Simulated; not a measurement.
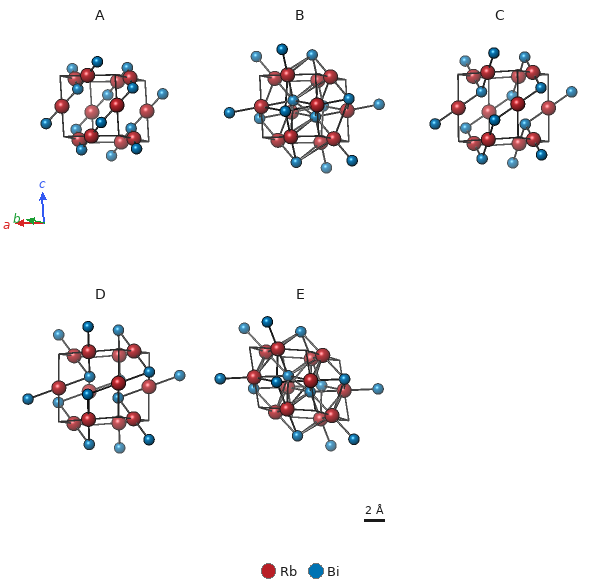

5 geometries from one relaxation of crystalline Rb₃Bi₂ (built on the random type) (coarse preliminary run), in shuffled order. A ball-and-stick model of the cell of the calculation, seen from a free direction.

Case: random cell with space group R-3m (No. 166).

Computed with DFT PBE, scalar-relativistic, plane waves, PAW. Set-up: plane-wave cutoff 420 eV; k-point mesh 3 × 3 × 3; occupations gaussian; smearing width 0.1 eV; no spin polarisation; cell and atoms relaxed; force threshold 0.04 eV/Å; at most 70 steps.

Question: Order the frames from highest to lowest energy.

Answer: A, C, D, B, E. They are steps 0, 4, 9, 14, 20, at +2508 meV per atom, +735 meV per atom, +325 meV per atom, +57.2 meV per atom relative to the last. Over 19 accepted moves (20 points after the start) the energy falls by 2508 meV per atom. The largest force component goes from 2.5 to 0.0031 eV/Å. The pressure goes from 17.83 to 0.00 GPa. The SCF was repeated once at an unchanged geometry on a basis and grid sized afresh for the cell, which shifted the energy by less than 0.05 meV per atom at most. The largest moves relative to the cell, 2.51 Å, are those of Bi atoms. Rb stays in place. Cell: a = b = c 6.411 → 6.409 Å (0.0 %), α 86.1° → 77.8°, β 86.1° → 77.8°, γ 86.1° → 77.8°. Volume −5.4 %. Near-neighbour distances that change, for instance: Bi–Bi 7.109 → 2.934 Å, Bi–Rb 5.638 → 4.284 Å, Bi–Rb 2.557 → 3.753 Å, Rb–Rb 4.377 → 4.024 Å. New bonds form: Bi–Bi (7.11 → 2.93 Å), Bi–Rb (5.64 → 4.28 Å). Among the angles between lasting bonds that change: Rb–Bi–Rb 117.7° → 64.9°. The space group stays R-3m (No. 166). Cost: 91 s on 1 thread of Arm Neoverse V2, with other jobs on the host, peak memory 0.45 GiB.
